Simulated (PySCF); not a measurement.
**C4H9B (SMILES BCCC=C): density, localisation and related maps**

Input

```
{"job": {"kind": "nmr", "xc": "PBE0", "basis": "pcSseg-1", "pop": false}, "charge": 0, "multiplicity": 1}
B     -2.303200     0.681500     0.603300
C     -1.112400     0.062600    -0.205500
C      0.217300    -0.117800     0.542600
C      1.261600    -0.717200    -0.343800
C      2.395300    -0.128600    -0.674900
H     -3.331200     0.833900     0.066100
H     -2.185800     0.987900     1.725400
H     -0.929600     0.678600    -1.093500
H     -1.422700    -0.907000    -0.611800
H      0.560900     0.846800     0.919700
H      0.054100    -0.777200     1.399500
H      1.024400    -1.698500    -0.737500
H      3.115600    -0.594100    -1.326500
H      2.654900     0.848600    -0.300400
```

Launched as:

```sh
OMP_NUM_THREADS=1 python probes_run.py task.json out
```

Geometry: GFN2-xTB, NEB image 0 of 0 to 8.

Level of theory: PySCF 2.14.0, PBE0/pcSseg-1, SCF density, gas phase, non-relativistic.

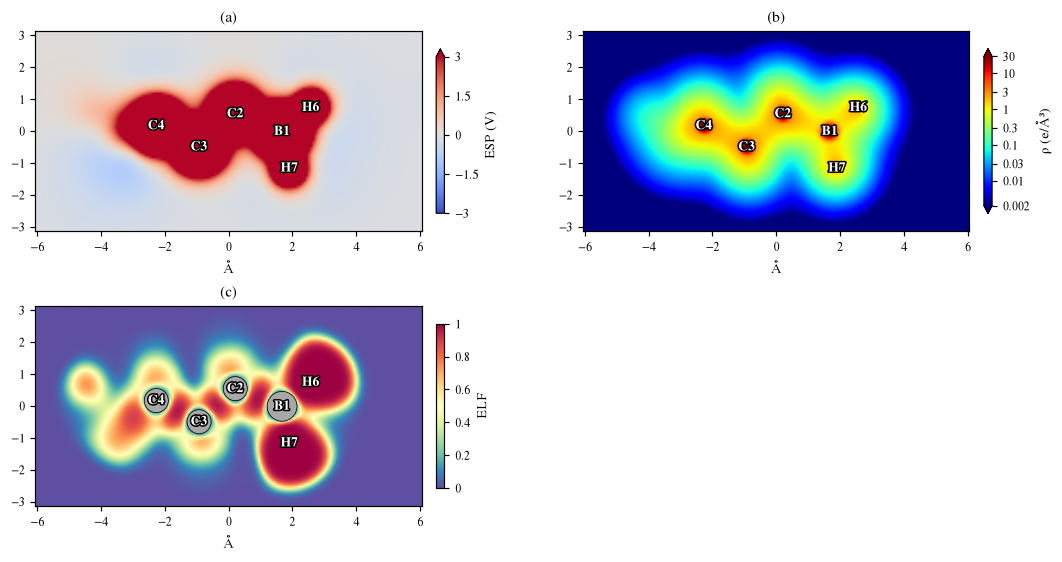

Figure 1. (a) electrostatic potential; (b) electron density; (c) ELF on the plane of atoms C2, B1 and H7. Grey discs cover the atomic cores in the ELF map.

### Interpret the plot.

Atoms in the plane: B, C and H. C–B (1.57 Å): the density is about 1.4 e/Å³ at the midpoint; the ELF peaks at about 1 between the atoms (a covalent bond). C–C (1.50 Å): the density is about 1.7 e/Å³ at the midpoint; the ELF peaks at about 0.95 between the atoms; a covalent bond. B–H (1.17 Å): ρ at the midpoint is about 1.3 e/Å³; the ELF climbs to about 1 towards the hydrogen, as it does in any bond to H; a covalent bond by its length. In this plane, outside the dense part of the molecule, the potential is most negative (−0.8 V) near C5, which lies off the plane.

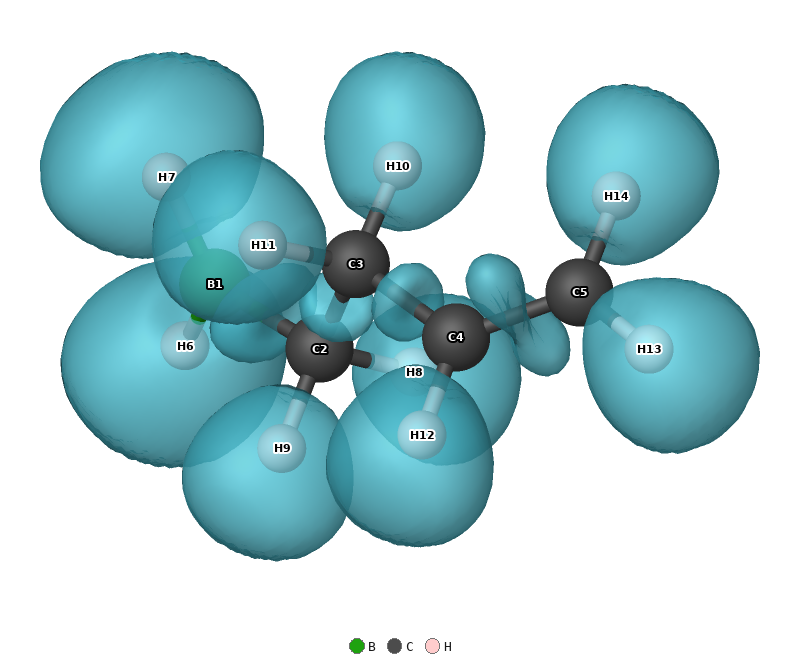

Figure 2. Isosurface of the ELF at 0.85 (cyan), seen at an oblique angle. Only the valence region is drawn (cores and ρ < 0.01 e/Å³ removed).

### What do the ELF domains correspond to?

At this value the surface marks out one region between bonded B–C atoms (shared pairs), three regions between bonded C–C atoms (shared pairs) and nine regions around hydrogen nuclei.


C–C (1.32 Å): the ELF peaks at about 0.90 between the atoms (a multiple bond).

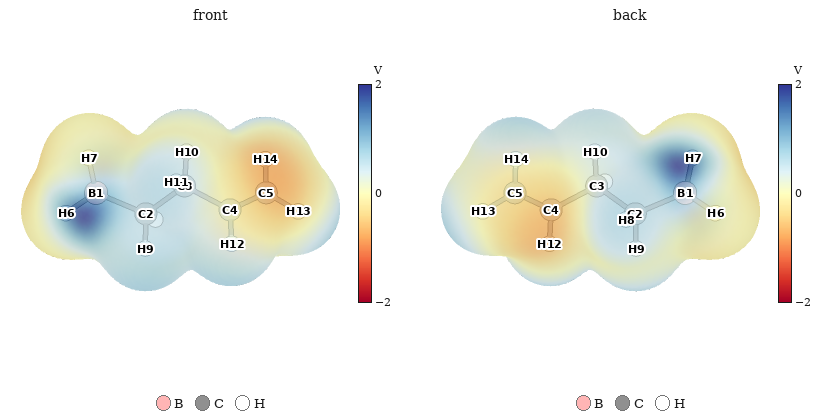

Figure 3. The electrostatic potential painted on the density surface at 0.002 e/bohr³, seen from the front and from behind; the colour scale runs from red (negative) to blue (positive).

### Which sites attract a positive test charge, and which a negative one?

A positive charge is drawn to the negative regions and a negative charge to the positive ones. The most negative region (about −0.8 V) lies over the π face of C4 and C5, the most positive (about +1.8 V) over B1.

### How polar is the molecule by this calculation?

Its dipole moment is 0.30 D.

Time and hardware: the PBE0/pcSseg-1 NMR shielding run behind this (14 atoms in its input) took 13 s of wall time on one thread of Arm Neoverse V1, with a peak memory of 0.6 GiB. The host was shared with other jobs.
